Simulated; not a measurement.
# Band gap of AlAs (honeycomb monolayer) from density functionals to GW, part 2 of 2

Wanted: a ladder of band gaps for AlAs (honeycomb monolayer), cheapest first.

Density functionals, hybrids and G0W0, plane waves, PAW. Known limits of the many-body steps: not at the basis limit; coarse mesh for a sheet; no spin-orbit coupling.

So far. Step 5 (HSE06 on the 3×3×1 mesh): The gap stands +0.84 eV against PBE. Step 6 (PBE0 on the 3×3×1 mesh): The gap stands +1.55 eV against PBE.

In doubt: masses and optical values from hybrid runs of this build are listed as unsure (step 8), which bears on the screening that GW takes from such a start.

**7. G0W0@PBE, 6×6×1 mesh, 666 empty bands, screening to 90 eV, PAW set soft_1 files**

Now the one-shot GW correction: screening in the RPA, then the self-energy of the levels asked for. This step takes PAW set soft_1 files.

This step: G0W0 on PBE, plane waves, PAW; PAW set soft_1.

Input file input.yaml:

```yaml
crystal:
  lattice:
    - [4.0571401681, 0.0, 0.0]
    - [-2.0285700841, 3.5135864523, 0.0]
    - [0.0, 0.0, 24.1]
  atoms:
    - { symbol: Al, position: [0.3333333333, 0.6666666667, 0.4909460612] }
    - { symbol: As, position: [0.6666666667, 0.3333333333, 0.5090539388] }
  periodic: [true, true, false]
kpoints:
  mp_grid: { grid: [6, 6, 1] }
hamiltonian:
  xc: pbe
  pseudopotentials: { kind: paw, paw: { folder: soft_1 } }
scf:
  occupations: { method: fixed }
  convergence: { dr2_threshold: 1.0e-10 }
gw:
  n_empty_bands: 666
  ecut_chi: 90.0
  qp_bands: [v2, c2]
  qp_kpoints: band_edges
  screening: { model: contour_deformation }
```

On the command line:

```sh
$ dft run input.yaml --threads 8 --pin off --max-ram 17510MiB --backend cpu --events-out ev --progress --plain --runs-dir out
```

Numbers of over 12 decimals in the logs are rounded to 6 here.

Log:

```text
[...]
Crystal: 2 atoms, lattice volume = 343.548 Å³
Basis set: ecut = 420 eV, 6681 PW (Γ)
Bands: 13, of which v1, the nominal top of the filled ones, is band 9 counted from 1 (8 counted from 0)
Symmetry: 6 space group operations
[...]
k-points: 7 of 36 (time reversal used)
[...]
1    11     -1.3187    -4.3035    -3.0129    -7.7193  0.7462    -0.9086    -0.9158  root
[...]
6     8     -8.3967   -14.9149     2.3562   -11.7290  0.6491    -9.2645    -9.2264  root
     6     9     -5.1917   -13.8442     1.0988   -11.8986  0.7089    -6.0688    -6.0384  root
     6    10     -3.0314    -5.2331    -3.2337    -8.8691  0.7194    -2.6229    -2.6291  root
     6    11     -0.1576    -3.2157    -3.3433    -6.8727  0.7256     0.1478     0.1561  root
[key lines of the parts left out:]
SCF converged after 10 iterations
Free energy (F): -5393.609371 eV
Fermi energy:    -5.191671 eV
```

The job ended after 4.6 min (8 threads of Arm Neoverse V1, shared host; peak memory 12 GiB; 35 min of CPU time).

This step gave:

- bands summed: 675
- plane waves in the screening matrix: 679
- G0W0 gap on the mesh: 3.178 eV
- k of the valence top: 0.3333, 0.3333, 0
- k of the conduction bottom: 0, 0, 0
- starting gap on the mesh: 1.698 eV
- least direct G0W0 gap on the computed points: 3.409 eV

The gap on the mesh goes from 1.70 eV to 3.18 eV, a correction of +1.48 eV. Between the two edge states, bare exchange in place of the xc potential would open the gap by 5.77 eV, and correlation takes back 4.29 eV.

**8. G0W0@HSE06, 6×6×1 mesh, 309 empty bands, screening to 54 eV, PAW set soft_1 files**

One-shot GW remembers its start. Another functional's orbitals and levels show by how much. Bands and cutoff are not those of the step before, so part of the change comes from them.

This step: G0W0 on HSE06, plane waves, PAW; PAW set soft_1.

input.yaml, the sections that differ from step 7:

```yaml
hamiltonian:
  xc: hse06
  pseudopotentials: { kind: paw, paw: { folder: soft_1 } }
scf:
  occupations: { method: fixed }
gw:
  n_empty_bands: 309
  ecut_chi: 54.0
  qp_bands: [v2, c2]
  qp_kpoints: band_edges
  screening: { model: contour_deformation }
# crystal, kpoints: as in step 7
```

Log:

```text
[...]
Crystal: 2 atoms, lattice volume = 343.548 Å³
Basis set: ecut = 420 eV, 6681 PW (Γ)
Bands: 13, of which v1, the nominal top of the filled ones, is band 9 counted from 1 (8 counted from 0)
Symmetry: 6 space group operations
[...]
k-points: 7 of 36 (time reversal used)
[...]
1    10     -2.1616    -6.1490    -2.8206    -9.5528  0.7796    -1.5697    -1.5785  root
     1    11     -1.0555    -4.0815    -2.5338    -7.0682  0.8020    -0.5974    -0.6025  root
[...]
6     8     -9.1101   -14.9694     2.0871   -12.4873  0.7071    -9.5122    -9.5050  root
     6     9     -5.6135   -13.8584     1.0825   -12.2786  0.7557    -6.1169    -6.1108  root
     6    10     -2.7620    -4.9564    -2.9312    -8.3421  0.7650    -2.3024    -2.3076  root
     6    11      0.1096    -3.0395    -2.9557    -6.3492  0.7744     0.4689     0.4635  root
[key lines of the parts left out:]
Free energy (F): -5395.227671 eV
Fermi energy:    -5.613547 eV
```

It took 2.9 min on 8 threads; peak memory 2.1 GiB; 21 min of CPU time.

Numbers from this step:

* bands summed: 318
* plane waves in the screening matrix: 335
* G0W0 gap on the mesh: 3.700 eV
* k of the valence top: 0.3333, 0.3333, 0
* k of the conduction bottom: 0, 0, 0
* starting gap on the mesh: 2.513 eV
* least direct G0W0 gap on the computed points: 3.803 eV

Against the run with 6×6×1 mesh, 666 empty bands, screening to 90 eV, PAW set soft_1 files on PBE, the gap moves by +0.52 eV, while the start moved by +0.81 eV.

**9. The ladder**

Times are wall times on 8 threads of Arm Neoverse V1, shared host, good to a factor of about two. G0W0 rows are gaps on the mesh, lowered by the amount that the mesh misses the start's edges, a rough step that assumes the same correction there, and left as they are where G0W0 moved an edge. Each GW time includes its own self-consistent start, and the row with a band path holds that path's cost.

| level | mesh | empty bands, cutoff | gap (eV) | least direct gap (eV) | time |
| --- | --- | --- | --- | --- | --- |
| PBE | 6×6×1 | - | 1.70 | 2.16 | 1.7 s |
| PBE+SOC | 6×6×1 | - | 1.70 | 2.15 | 8.8 s |
| r2SCAN | 6×6×1 | - | 2.25 | 2.48 | 2.6 s |
| HSE06 | 3×3×1 | - | 2.54 | 2.83 | 8.3 s |
| PBE0 | 3×3×1 | - | 3.25 | 3.53 | 8.6 s |
| G0W0@PBE | 6×6×1 | 666, 90 eV | 3.18 | - | 4.6 min |
| G0W0@HSE06 | 6×6×1 | 309, 54 eV | 3.70 | - | 2.9 min |

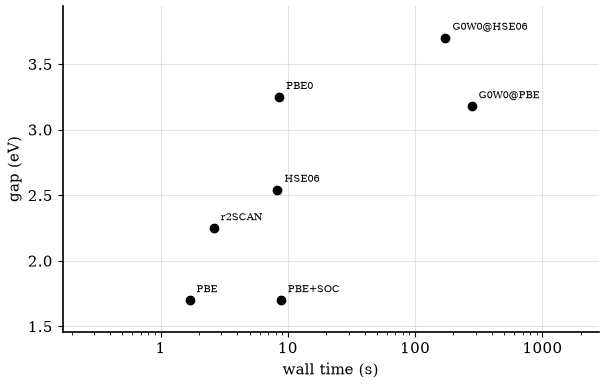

Gap against wall time for each level.

**10. Outcome**

```
PBE              : 1.70 eV
PBE+SOC          : 1.70 eV
r2SCAN           : 2.25 eV
HSE06            : 2.54 eV
PBE0             : 3.25 eV
G0W0@PBE         : 3.18 eV (675 bands)
G0W0@HSE06       : 3.70 eV (318 bands)
how G0W0 is read : gap on the mesh, lowered by the amount that the mesh misses the start's edges, a rough step that assumes the same correction there
known limits     : not at the basis limit; coarse mesh for a sheet; no spin-orbit coupling
```

**Reading.** The lowest rung within 0.25 eV of G0W0@PBE is PBE0 (3.25 eV), though that yardstick moves with the start of G0W0. Of the functionals, PBE0 lies nearest G0W0@PBE (+0.07 eV), at 0.031 times its time. The G0W0 values span 0.52 eV over their starting points, which themselves span 0.81 eV; the highest and lowest are at different counts of bands, so the spread is not like for like. PBE0 lies 0.71 eV above HSE06, from the long-range exchange that HSE06 screens away. Spin-orbit coupling changes the PBE gap by +0.0004 eV; only rows marked SOC hold it. The G0W0 rows differ in bands and cutoff, so their differences hold a basis part of either sign. Bands and cutoff are finite, so the gap is not at the basis limit. The miss can reach some tenths of an eV and take either sign; the mesh is an error of its own. The mesh in the plane is coarse for a sheet; gap and any exciton binding can still move on denser ones.

[Paths, hosts, dates, memory and timing lines, banners, echoed tables and standing remarks are left out of the program output.]

[Logs are printed without paths, hosts, clocks, repeated set-up lines and the standing remarks that a program may print on its own settings, such as how far it seeks lower states.]

[Runs of the session that timed out or met a known fault of the program may be left out.]

[Cells called generated may have been cut or substituted from an entry of the Crystallography Open Database or the Materials Project.]

[Hosts, paths, dates, database ids (printed as entryN), source tags and the programs' standing remarks are cut or masked in the printed files.]
